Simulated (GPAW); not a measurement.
Property calculation, with input and output: GeNH3F

GeNH3F, multiplicity 2, SMILES [NH2][GeH][F], computed with revPBE/real-space grid, UKS, dispersion D3(0), scalar-relativistic datasets (GPAW 26.7.0).

The geometry comes from this level: GFN2-xTB.

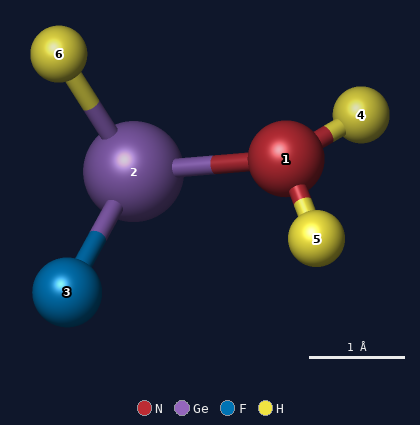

The structure (ball-and-stick view, seen at a tilt; atoms are numbered from 1 in the order of the input). Sticks mark near contacts. Bond lengths as drawn: F–Ge 1.81 Å, Ge–H 1.62 Å, Ge–N 1.85 Å and H–N 1.01 Å.

### The input (calc.py)
```python
from ase.calculators.mixing import SumCalculator
from ase.io import read, write
from ase.units import Bohr
from dftd3.ase import DFTD3
from gpaw import GPAW

atoms = read("fgeh3n.xyz")
atoms.set_cell([12.0, 12.0, 12.0])
atoms.center()
atoms.set_initial_magnetic_moments([0.333333, 0.333333, 0.333333, 0.0, 0.0, 0.0])

gpaw_calc = GPAW(mode="fd",
                 occupations={"name": "methfessel-paxton", "width": 0.05, "fixmagmom": True},
                 maxiter=80,
                 xc="revPBE",
                 symmetry="off",
                 h=0.16,
                 txt="-")
atoms.calc = SumCalculator([DFTD3(method="revPBE", damping="d3zero"), gpaw_calc])

energy = atoms.get_potential_energy()
print(f"Energy = {energy:.5f} eV")
forces = atoms.get_forces()
print("Forces (eV/Ang)")
for symbol, f in zip(atoms.symbols, forces):
    print(f'{symbol:2} {f[0]:9.4f} {f[1]:9.4f} {f[2]:9.4f}')
print("Moments:", gpaw_calc.get_magnetic_moments(atoms).round(3))
write("density.cube", atoms, data=gpaw_calc.get_all_electron_density(gridrefinement=2) * Bohr**3)
```

### File fgeh3n.xyz
```
6

N     -0.520680     0.364910    -0.622650
Ge     0.046330    -0.269220     1.020040
F      1.131390    -1.545380     0.345900
H     -1.333740     0.959070    -0.687310
H     -0.544300    -0.309490    -1.375280
H      1.221000     0.800120     1.319300
```

Launched with:
```bash
python3 -u calc.py | tee calc.out
```

### What the program printed
```
__  _  _
 | _ |_)|_||  |
 |__||  | ||/\| - 26.7.0

units:  Angstrom and eV
cores:  1
OpenMP: False

Versions:
  Python: 3.12.14
  ASE:    3.29.0
  Numpy:  2.5.5
  Scipy:  1.18.1
  Libxc:  7.0.0

        _gpaw.cpython-312-x86_64-linux-gnu.so

Input parameters:
  mode=FD(),
  h=0.16,
  maxiter=80,
  occupations=Occupations(name='methfessel-paxton', width=0.05, fixmagmom=True),
  symmetry=Symmetry(point_group=False, time_reversal=False),
  xc=XC(name='revPBE')

Diagonalizing LCAO Hamiltonian
Converting LCAO to fd mode
        .----------------------------.
       /|                            |
      / |                            |
     /  |                            |
    /   |                            |
   /    |                            |
  /     |                            |
 *      |                            |
 |      |                            |
 |      |              H             |
 |      |          Ge                |
 |      |        HN  F               |
 |      |                            |
 |      |         H                  |
 |      |                            |
 |      .----------------------------.
 |     /                            /
 |    /                            /
 |   /                            /
 |  /                            /
 | /                            /
 |/                            /
 *----------------------------*

Atoms  # Å, Bohr magnetons
|   | symbol |        x |        y |        z |    initial magnetic moments |
|---|--------|----------|----------|----------|-----------------------------|
| 0 |      N | 5.535690 | 6.658065 | 5.405340 | ( 0.0000,  0.0000,  0.3333) |
| 1 |     Ge | 6.102700 | 6.023935 | 7.048030 | ( 0.0000,  0.0000,  0.3333) |
| 2 |      F | 7.187760 | 4.747775 | 6.373890 | ( 0.0000,  0.0000,  0.3333) |
| 3 |      H | 4.722630 | 7.252225 | 5.340680 | ( 0.0000,  0.0000,  0.0000) |
| 4 |      H | 5.512070 | 5.983665 | 4.652710 | ( 0.0000,  0.0000,  0.0000) |
| 5 |      H | 7.277370 | 7.093275 | 7.347290 | ( 0.0000,  0.0000,  0.0000) |

Unit cell  # Å
| periodic |         x |         y |         z |   lengths |    angles |
|----------|-----------|-----------|-----------|-----------|-----------|
|       no | 12.000000 |  0.000000 |  0.000000 | 12.000000 | 90.000000 |
|       no |  0.000000 | 12.000000 |  0.000000 | 12.000000 | 90.000000 |
|       no |  0.000000 |  0.000000 | 12.000000 | 12.000000 | 90.000000 |

Number of symmetries: 1
Symmetry operations  # r_c * U_cc + t_c -> r_c
|   | kind |            matrix            |
|---|------|------------------------------|
| 0 |  E   |  1, 0, 0,  0, 1, 0,  0, 0, 1 |

BZ-sampling:
  Number of BZ points: 1
  Number of IBZ points: 1

  Monkhorst-Pack size: [1, 1, 1]
  Monkhorst-Pack shift: [0, 0, 0]

K-points  # in reciprocal-cell coordinates
|   |                                coordinates |     weight |
|---|--------------------------------------------|------------|
| 0 | (  0.00000000,   0.00000000,   0.00000000) | 1.00000000 |

Uniform wave function grid shape: (np.int64(75), np.int64(75), np.int64(75))
Spin-components: 2 (collinear spins)
Bands:           15
Projectors:      24
Spin-degeneracy: 1
Datatype:        float64

  Storage: CPU
  Wave functions: 101_250_000 bytes (101_250_000 per core)

Parallelization:
  kpt:    1
  domain: 1
  band:   1

Density:
  Valence electrons: 19.0
  Components: 2
  Grid points: [76 76 76]
  Charge: 0.0  # |e|

Potential:
  Grid points: [76 76 76]

species:
  N:
    name:    Nitrogen
    Z:       7.0
    valence: 5
    core:    2
    charge:  0.0  # [|e|]
    file:    N.revPBE.gz
    compensation charges:
      type: gauss
      rc: 0.18  # [Å]
      lmax: 2
    cutoffs:
      filter: 1.11  # [Å]
      core: 0.96  # [Å]
    projectors
    | kind |    occ | energy [eV] | rcut [Å] |
    |------|--------|-------------|----------|
    |   2s |  2.000 |     -18.619 |    0.603 |
    |   2p |  3.000 |      -7.035 |    0.529 |
    |    s |        |       8.592 |    0.603 |
    |    p |        |      20.177 |    0.529 |
    |    d |        |       0.000 |    0.577 |

    Using partial waves for N as LCAO basis

  Ge:
    name:    Germanium
    Z:       32.0
    valence: 4
    core:    28
    charge:  0.0  # [|e|]
    file:    Ge.revPBE.gz
    compensation charges:
      type: gauss
      rc: 0.32  # [Å]
      lmax: 2
    cutoffs:
      filter: 1.77  # [Å]
      core: 3.42  # [Å]
    projectors
    | kind |    occ | energy [eV] | rcut [Å] |
    |------|--------|-------------|----------|
    |   4s |  2.000 |     -11.662 |    1.005 |
    |   4p |  2.000 |      -3.852 |    1.005 |
    |    s |        |      15.549 |    1.005 |
    |    p |        |      23.359 |    1.005 |
    |    d |        |       0.000 |    1.005 |

    Using partial waves for Ge as LCAO basis

  F:
    name:    Fluorine
    Z:       9.0
    valence: 7
    core:    2
    charge:  0.0  # [|e|]
    file:    F.revPBE.gz
    compensation charges:
      type: gauss
      rc: 0.20  # [Å]
      lmax: 2
    cutoffs:
      filter: 1.14  # [Å]
      core: 0.74  # [Å]
    projectors
    | kind |    occ | energy [eV] | rcut [Å] |
    |------|--------|-------------|----------|
    |   2s |  2.000 |     -29.933 |    0.635 |
    |   2p |  5.000 |     -11.043 |    0.635 |
    |    s |        |      -2.721 |    0.635 |
    |    p |        |      16.168 |    0.635 |
    |    d |        |       0.000 |    0.635 |

    Using partial waves for F as LCAO basis

  H:
    name:    Hydrogen
    Z:       1.0
    valence: 1
    core:    0
    charge:  0.0  # [|e|]
    file:    H.revPBE.gz
    compensation charges:
      type: gauss
      rc: 0.15  # [Å]
      lmax: 2
    cutoffs:
      filter: 0.85  # [Å]
      core: 0.53  # [Å]
    projectors
    | kind |    occ | energy [eV] | rcut [Å] |
    |------|--------|-------------|----------|
    |   1s |  1.000 |      -6.547 |    0.476 |
    |    s |        |      20.664 |    0.476 |
    |    p |        |       0.000 |    0.476 |

    Using partial waves for H as LCAO basis

Reference energy: -61338.965849  # eV

eigensolver:
  PPCG
  Converge bands: occupied
  niter=2

density mixing:
  MSR1-Mixer
  Pratt-step length: 0.05
  Maximum mixing coefficient: 0.75
  Old densities: 10
  SVD Regularization: 0.005
  Good broyden scale: 1.0
  Trust region scale: 1.0
  Backstep threshold: 4.0
  History deletion threshold: 6.0
  Fourier metric: weight=20.0, sigma=0.015

occupation numbers:
  Fixed magnetic moment: 1.000
  Methfessel-Paxton:
    width: 0.0500  # eV
    order: 0

FastPoissonSolver using
    Stencil: 6*3+1=19 point O(h^6) finite-difference Laplacian
    FFT axes: []
    FST axes: [np.int64(0), np.int64(1), np.int64(2)]

xc functional:
  name: revPBE with 2 nearest neighbor stencil
interpolation: tri-quintic # 5. degree polynomial

Initialization done in: 8.185 s

convergence criteria:
- Maximum [total energy] change in last 3 cyles: 0.0005 eV / valence electron
- Maximum integral of absolute [dens]ity change: 0.0001 electrons / valence electron
- Maximum integral of absolute [eigenst]ate change: 4e-08 eV^2 / valence electron
maximum number of iterations: 80

SCF iterations
|iter     |     time |      energy | eigst |  dens |  magmom |
|---------|----------|-------------|-------|-------|---------|
|iter:   1| 00:00:13 |  -29.471146 | +1.07 |       |  +0.9949|
|iter:   2| 00:00:21 |  -28.630110 | -0.09 | -0.56 |  +0.9951|
|iter:   3| 00:00:29 |  -26.457510 | +0.51 | -0.61 |  +0.9978|
|iter:   4| 00:00:36 |  -26.403548 | +0.23 | -1.03 |  +0.9987|
|iter:   5| 00:00:44 |  -26.360838 | -0.70 | -1.25 |  +0.9994|
|iter:   6| 00:00:52 |  -26.362089 | -1.09 | -1.62 |  +0.9999|
|iter:   7| 00:01:00 |  -26.363683c| -2.20 | -2.12 |  +1.0000|
|iter:   8| 00:01:08 |  -26.364260c| -2.62 | -2.44 |  +1.0000|
|iter:   9| 00:01:16 |  -26.364347c| -3.31 | -2.87 |  +1.0000|
|iter:  10| 00:01:24 |  -26.364365c| -3.95 | -3.31 |  +1.0000|
|iter:  11| 00:01:31 |  -26.364368c| -4.60 | -3.78 |  +1.0000|
|iter:  12| 00:01:39 |  -26.364369c| -5.25 | -4.22c|  +1.0000|
|iter:  13| 00:01:47 |  -26.364369c| -5.80 | -4.64c|  +1.0000|
|iter:  14| 00:01:54 |  -26.364369c| -6.48 | -4.98c|  +1.0000|
|iter:  15| 00:02:02 |  -26.364369c| -7.00 | -5.31c|  +1.0000|
|iter:  16| 00:02:07 |  -26.364369c| -7.46c| -5.60c|  +1.0000|

Converged in 16 steps
SCF loop duration: 119.581 s (7.474 s/step)
Energy contributions relative to reference atoms: (reference = -61338.965849)

Energy contributions:
  Kinetic:          34.563648
  Coulomb:         -36.355094
  Zero:              0.394581
  External:          0.000000
  Xc:              -24.967504
  Entropy:          -0.000000
  Spinorbit:         0.000000
  ----------------------------
  Free energy:     -26.364369
  Extrapolated:    -26.364369

dipole moment: (-0.546981, 0.330237, -0.026423)  # |e|*Ang

Total magnetic moment: (0.000000, 0.000000, 0.999999)

Local magnetic moments
|        x |        y |         z |
|----------|----------|-----------|
| 0.000000 | 0.000000 |  0.105463 |  # N    0
| 0.000000 | 0.000000 |  0.146608 |  # Ge   1
| 0.000000 | 0.000000 |  0.037701 |  # F    2
| 0.000000 | 0.000000 | -0.001311 |  # H    3
| 0.000000 | 0.000000 | -0.001807 |  # H    4
| 0.000000 | 0.000000 |  0.071682 |  # H    5

Fermi levels: -5.334, -4.567
Eigenvalues  # (at kpt = [0.000, 0.000, 0.000])
| band index |      eig [eV] | occ [0-1] |      eig [eV] | occ [0-1] |
|------------|---------------|-----------|---------------|-----------|
|          0 |       -27.845 |     1.000 |       -27.763 |     1.000 |
|        ... |               |           |               |           |
|          2 |       -13.717 |     1.000 |       -13.452 |     1.000 |
|          3 |       -12.448 |     1.000 |       -12.351 |     1.000 |
|          4 |       -10.054 |     1.000 |        -9.918 |     1.000 |
|          5 |        -9.454 |     1.000 |        -9.166 |     1.000 |
|          6 |        -8.809 |     1.000 |        -8.641 |     1.000 |
|          7 |        -8.154 |     1.000 |        -7.926 |     1.000 |
|          8 |        -7.525 |     1.000 |        -6.952 |     1.000 |
|          9 |        -5.507 |     1.000 |        -4.394 |     0.000 |
|         10 |        -1.171 |     0.000 |        -0.917 |     0.000 |
|         11 |        -0.806 |     0.000 |        -0.629 |     0.000 |
|         12 |        -0.077 |     0.000 |         0.184 |     0.000 |
|         13 |         0.379 |     0.000 |         0.655 |     0.000 |
|         14 |         0.627 |     0.000 |         0.717 |     0.000 |

Gap: 1.113 eV
Transition (v -> c):
  (s=0, k=0, n=9, [0.00, 0.00, 0.00]) -> (s=1, k=0, n=9, [0.00, 0.00, 0.00])
No difference between direct/indirect transitions
vacuum-level: 0.000  # V
Energy = -26.43526 eV

Forces  # eV/Ang
|        x |        y |        z |
|----------|----------|----------|
| -0.12411 |  0.33034 | -0.34072 |  # N    0
|  0.93242 |  0.01997 |  0.05126 |  # Ge   1
| -0.11967 | -0.30579 |  0.09607 |  # F    2
| -0.40768 |  0.31998 |  0.04578 |  # H    3
| -0.00644 | -0.39503 | -0.28638 |  # H    4
| -0.25682 |  0.01206 |  0.38630 |  # H    5

Force computation time: 0.201  # s
Forces (eV/Ang)
N    -0.1130    0.3233   -0.3333
Ge    0.9397    0.0126    0.0764
F    -0.1391   -0.2641    0.0861
H    -0.4137    0.3295    0.0412
H     0.0076   -0.4083   -0.2859
H    -0.2639   -0.0115    0.3677
Moments: [ 0.105  0.147  0.038 -0.001 -0.002  0.072]
```

### Summary

| quantity | value |
| --- | --- |
| outcome | converged |
| energy relative to the program's reference atoms | −26.4353 eV |
| dispersion energy | −0.002605 hartree |
| largest force | 0.943 eV/Å |
| dipole moment | 3.07 D |
| hardware | 1 thread of Intel Xeon @ 2.50GHz (Skylake/Cascade Lake), 64 GiB of memory available, shared host |
| wall time | 2.3 min |
| peak memory | 1.4 GiB |

### Notes

Settings chosen away from the usual ones: smear set to methfessel-paxton; width set to 0.05.
